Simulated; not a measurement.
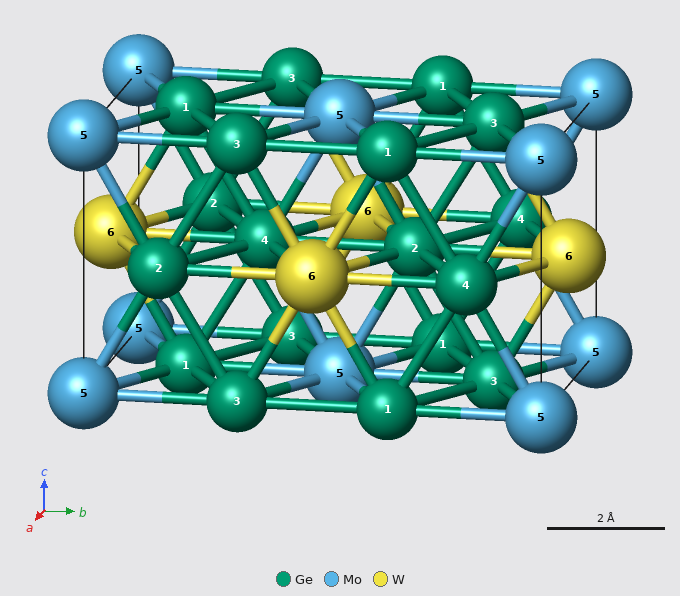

Fig. 1: The structure (ball-and-stick view of the cell 2 times as large as that of the calculation, set on its symmetry axes, seen slightly off an axis; atoms are numbered from 1 in the order of the input). An atom can appear more than once, as a periodic image. Near neighbours in the periodic cell (some may lie outside the picture): Ge has 5 Ge at 2.64 to 2.67 Å, 3 Mo at 2.64 to 2.70 Å and 2 W at 2.64 Å; Ge has 5 Ge at 2.63 to 2.68 Å, 2 Mo at 2.64 Å and 3 W at 2.64 to 2.70 Å; Mo has 10 Ge at 2.64 to 2.70 Å; W has 10 Ge at 2.64 to 2.70 Å.

Single-point calculation of Ge4MoW

Ge4MoW (Cmmm, 6 atoms in the cell), computed with DFT, PBE, plane waves, PAW, no spin polarisation.

The structure was made by a generator, so it may or may not be a known phase. Figures and captions count atoms from 1; the log counts them from 0 in places.

**The input**
```yaml
crystal:
  lattice:
    - [2.2880807896, -4.0182355296, 0.0]
    - [2.2880807896, 4.0182355296, 0.0]
    - [0.0, 0.0, 4.5750718609]
  atoms:
    - { symbol: Ge, position: [0.3359249055, 0.6640750945, 0.0] }
    - { symbol: Ge, position: [0.8364903446, 0.1635096554, 0.5] }
    - { symbol: Ge, position: [0.6640750945, 0.3359249055, 0.0] }
    - { symbol: Ge, position: [0.1635096554, 0.8364903446, 0.5] }
    - { symbol: Mo, position: [0.0, 0.0, 0.0] }
    - { symbol: W, position: [0.5, 0.5, 0.5] }
basis:
  ecutwfc: 420
kpoints:
  mp_grid: { grid: [10, 10, 8] }
hamiltonian:
  xc: pbe
scf:
  occupations: { method: methfessel_paxton, width: 0.001 }
output:
  forces: true
  eigenvalues: true
  stress: true
```

Command:
```bash
dft run input.yaml --threads 4 --pin off --max-ram 8192MiB --backend cpu --events-out ev --progress --plain --runs-dir out
```

**Log**
```
Engine: dft, aarch64-unknown-linux-gnu
Pseudopotentials: kind: paw
Pseudopotential: Ge, paw, valence charge 14, recommended cutoff 420 eV (normal), Ge.paw
Pseudopotential: Mo, paw, valence charge 14, recommended cutoff 420 eV (normal), Mo.paw
Pseudopotential: W, paw, valence charge 14, recommended cutoff 420 eV (normal), W.paw
Functional definition: PBE
  parameter kappa = 0.804
  parameter beta = 0.06672455060314922
  exchange = pbe_x(kappa = kappa, mu = beta*pi^2/3)
  correlation = pbe_c(beta = beta)
Crystal: 6 atoms, lattice volume = 84.127 Å³
Basis set: ecut = 420 eV, 1677 PW (Γ), exchange–correlation on 64×64×64 points (8 copies of the dense FFT grid, shifted against one another)
Bands: 51, of which v1, the nominal top of the filled ones, is band 42 counted from 1 (41 counted from 0)
Symmetry: 8 space group operations
Space group: Cmmm (ITA 65), of the structure as read, at distance tolerance 4.4e-5 Å
k-points: 155 of 800
Non-local potential: Ge, projectors of the file, l = 0: 2, l = 1: 2, l = 2: 3, l = 3: 1
Non-local potential: Mo, projectors of the file, l = 0: 3, l = 1: 2, l = 2: 2, l = 3: 1
Non-local potential: W, projectors of the file, l = 0: 3, l = 1: 2, l = 2: 2, l = 3: 1
PAW form: soft (Blöchl's): semilocal exchange-correlation on the pseudo side does not see the compensation charge
PAW one-centre angular grid: Ge, 590 points (default); XC on 64 Gauss nodes
PAW one-centre angular grid: Mo, 590 points (default); XC on 64 Gauss nodes
PAW one-centre angular grid: W, 590 points (default); XC on 64 Gauss nodes
Initial density: superposition of atomic densities (neutral atoms: chi_scale 0, normalization atom), corrected by the library's trained network
Initial wavefunctions: pseudopotential atomic-orbital guess
Functional: x = pbe(κ = 0.804, μ = 0.2195149727645171), c = pbe(β = 0.06672455060314922)
SCF iter   1: F=—  HF=-32520.518797 eV  |F-HF|=—  |Δ(HF+E_count)|=         —  Δρ=4.25e-3  dr2=1.05e-2  ethr=1.77e-3  ⟨swp⟩=6.1  Hψ=31951  notcnv=0  defer=1
preconditioner: auto → Resta (q_TF=auto, 2.728 Å⁻¹)  ε∞=3.8  [insulator: Δε(μ)=0.001 eV  Ē_g=19.895 eV  σ=0.001 eV  W_gap=0.63  n_scr=24 (ndim 8)  ℏωp=33.4 eV  f_vac=0.000  D(μ)=20.44/eV (n_scr^D=404)  ε∞_Penn≈3.8]
SCF iter   2: F=—  HF=-32520.518273 eV  |F-HF|=—  |Δ(HF+E_count)|=   5.24e-4  S|Δr|=    0.00e0  Δρ=2.27e-3  dr2=2.57e-3  ethr=1.25e-5  ⟨swp⟩=2.0  Hψ=10138  notcnv=0  defer=485
SCF iter   3: F=—  HF=-32520.518314 eV  |F-HF|=—  |Δ(HF+E_count)|=   4.04e-5  S|Δr|=    0.00e0  Δρ=3.80e-4  dr2=1.03e-4  ethr=3.05e-6  ⟨swp⟩=3.0  Hψ=14465  notcnv=0  defer=330
automatic band count: iteration 3 solves 50 bands in place of 51: the levels show a gap, and the empty bands left out lie too high to hold charge; the band table lists the bands solved (type scf.n_extra_bands for more)
SCF iter   4: F=—  HF=-32520.518251 eV  |F-HF|=—  |Δ(HF+E_count)|=   6.25e-5  S|Δr|=    0.00e0  Δρ=1.13e-4  dr2=6.54e-6  ethr=1.23e-7  ⟨swp⟩=2.0  Hψ=13600  notcnv=0  defer=330
SCF iter   5: F=—  HF=-32520.518338 eV  |F-HF|=—  |Δ(HF+E_count)|=   8.66e-5  S|Δr|=    0.00e0  Δρ=2.26e-5  dr2=2.03e-7  ethr=7.79e-9  ⟨swp⟩=2.0  Hψ=9875  notcnv=0  defer=330
SCF iter   6: F=-32520.518338 eV  HF=-32520.518338 eV  |F-HF|=1.16e-10  |Δ(HF+E_count)|=   5.24e-8  S|Δr|=    0.00e0  Δρ=4.30e-6  dr2=8.71e-9  ethr=1.19e-10  ⟨swp⟩=6.4  Hψ=26009  notcnv=0
SCF 1 converged in 6 iterations: F = -32520.518338 eV  dr2 = 8.71e-9
  greatest PAW one-centre occupation: 0.999 electrons in one spin orbital (limit 2), on the W atom at site 5 (counted from 0), in its partial waves of l = 0
```

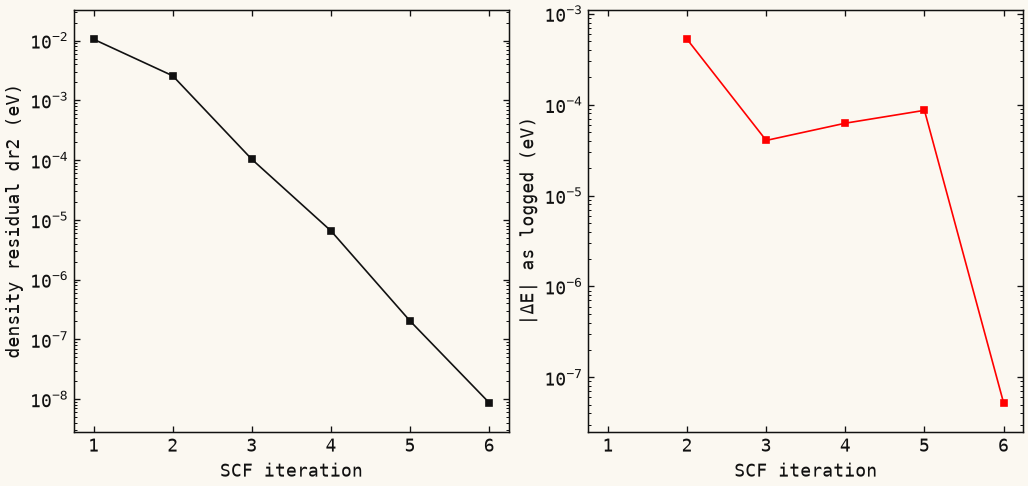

Fig. 2: Convergence of the self-consistent field: density residual dr2 and size of the energy change against the SCF iteration. The residual falls at every step.

```
SCF converged after 6 iterations
Stability not checked: this state was not tested for a lower state beside it, because cold or Methfessel-Paxton smearing, or corrected tetrahedra, fill the levels in a way that the test cannot read (fill_not_monotonic; see scf.lower_state_search)
Free energy (F): -32520.518338 eV
Harris-Foulkes:  -32520.518338 eV  (|F-HF|=1.16e-10)
Internal energy: -32520.518336 eV  (E = F + TS)
E sigma→0 (E₀):  -32520.518337 eV
Entropy (-TS):   -0.000002 eV (-0.000 meV/atom)
Fermi energy:    18.959387 eV
--- Per-component energies (eV) ---
  E_band       = -249.443042
  E_kinetic    = 1359.909255
  E_local      = -8769.064910  (includes V_loc(G=0)·N_el)
  E_nonlocal   = 1824.111965
  E_hartree    = 3801.547156
  E_xc         = -763.041143
  E_vxc        = -740.556706  (∫ρ·V_xc dr)
  E_paw        = -19847.590167  (= ΣΔE_a)
  E_vpaw       = -1526.939792  (= ΣTr[D̂ρ^β])
  E_aug_tail   = 0.001109  (compensation charges beyond the density's cutoff)
  E_ewald      = -10126.391602
  E_smearing   = -0.000002  (= −TS)
  E_closure    = 0.000000  (closes the sum)
  Σ components = -32520.518338   (vs F -32520.518338, Δ=0.00e0)
--- Forces (eV/Å), atoms counted from 1 ---
  atom   1  Ge     0.00000000    -0.01608380     0.00000000
  atom   2  Ge     0.00000000    -0.02127875     0.00000000
  atom   3  Ge     0.00000000     0.01608380     0.00000000
  atom   4  Ge     0.00000000     0.02127875     0.00000000
  atom   5  Mo     0.00000000     0.00000000     0.00000000
  atom   6  W      0.00000000     0.00000000     0.00000000
  max |Σ_I F_I| component: 1.58e-29 eV/Å
--- Stress (GPa, compression-positive) ---
       19.760048       0.000000       0.000000
        0.000000      19.451454       0.000000
        0.000000       0.000000      19.693253
  P = ⅓ Tr σ = 19.6349 GPa (196.349 kbar)
--- Band table (eV; the first three rows and the last of 155) ---
  k-point 0: bands = ["-54.8152", "-41.8399", "-19.1885", "-19.1858", "-19.1463", "-16.0471", "-16.0432", "-16.0037", "-5.9139", "-5.9032", "-5.8980", "-5.8907", "-5.8691", "-5.8499", "-5.8368", "-5.8359", "-5.8349", "-5.8315", "-5.8014", "-5.7819", "-5.7815", "-5.7754", "-5.7666", "-5.7593", "-5.7562", "-5.7316", "-5.7277", "-5.7182", "4.4792", "8.9484", "12.2276", "12.3619", "12.5365", "13.1503", "14.2007", "14.4379", "15.8814", "15.9310", "16.3082", "16.3103", "17.7209", "19.5873", "21.4040", "21.4955", "21.8150", "22.0285", "22.6293", "22.7960", "22.7986", "23.0378"]
  k-point 1: bands = ["-54.8152", "-41.8399", "-19.1882", "-19.1862", "-19.1460", "-16.0487", "-16.0437", "-16.0034", "-5.9292", "-5.8990", "-5.8944", "-5.8808", "-5.8687", "-5.8513", "-5.8403", "-5.8356", "-5.8355", "-5.8317", "-5.7975", "-5.7882", "-5.7804", "-5.7776", "-5.7646", "-5.7609", "-5.7557", "-5.7425", "-5.7201", "-5.7123", "4.6035", "8.7431", "12.3318", "12.4769", "12.5290", "12.7633", "13.9239", "15.1262", "15.9626", "15.9759", "16.0442", "16.6773", "17.5818", "19.1060", "21.4053", "21.4801", "21.5677", "22.0914", "22.5427", "22.6189", "22.8571", "23.0862"]
  k-point 2: bands = ["-54.8152", "-41.8399", "-19.1874", "-19.1872", "-19.1455", "-16.0525", "-16.0450", "-16.0027", "-5.9431", "-5.9051", "-5.8853", "-5.8682", "-5.8679", "-5.8524", "-5.8474", "-5.8445", "-5.8334", "-5.8219", "-5.7938", "-5.7895", "-5.7859", "-5.7829", "-5.7740", "-5.7580", "-5.7526", "-5.7507", "-5.7150", "-5.7017", "4.9701", "8.1244", "12.5259", "12.6082", "12.6402", "12.7947", "13.4323", "15.3877", "15.9557", "16.0627", "16.2528", "17.2500", "17.3245", "17.9693", "20.7733", "21.6157", "21.9521", "22.2504", "22.3844", "22.6152", "22.9718", "22.9906"]
  k-point 154: bands = ["-54.8151", "-41.8396", "-19.1881", "-19.1867", "-19.1507", "-16.0572", "-16.0469", "-16.0098", "-5.9331", "-5.9175", "-5.9126", "-5.9066", "-5.9035", "-5.9009", "-5.8851", "-5.8781", "-5.8318", "-5.8219", "-5.7802", "-5.7722", "-5.7707", "-5.7635", "-5.7402", "-5.7319", "-5.7213", "-5.7174", "-5.7169", "-5.7064", "7.8469", "7.8944", "9.1543", "9.3548", "13.5110", "14.1637", "14.1851", "14.2465", "16.9909", "17.0021", "17.0675", "17.1234", "18.1789", "18.3679", "19.2357", "19.5395", "20.3988", "20.8403", "20.9752", "21.0040", "25.1554", "25.2628"]
```

**Key numbers**

| quantity | value |
| --- | --- |
| outcome | converged |
| space group (tolerance 0.01 Å) | Cmmm (65) |
| electrons treated | 84 |
| free energy | −32520.5183 eV |
| Fermi energy | 18.959 eV |
| gap on the k-point mesh | none (metallic) |
| pressure | 19.63 GPa |
| largest force (length of the vector) | 0.021 eV/Å |
| hardware | 4 threads of Arm Neoverse V2, 24 GiB of memory available, shared host |
| wall time | 7.5 s (CPU time 29 s) |
| peak memory | 0.76 GiB |

Settings chosen away from the usual ones: scf.occupations.method set to methfessel_paxton (from gaussian); scf.occupations.width set to 0.001 (from 0.1). Spin–orbit coupling is left out, which matters for W. The cell is under a pressure of 19.6 GPa at this level, so it is not at its equilibrium volume.
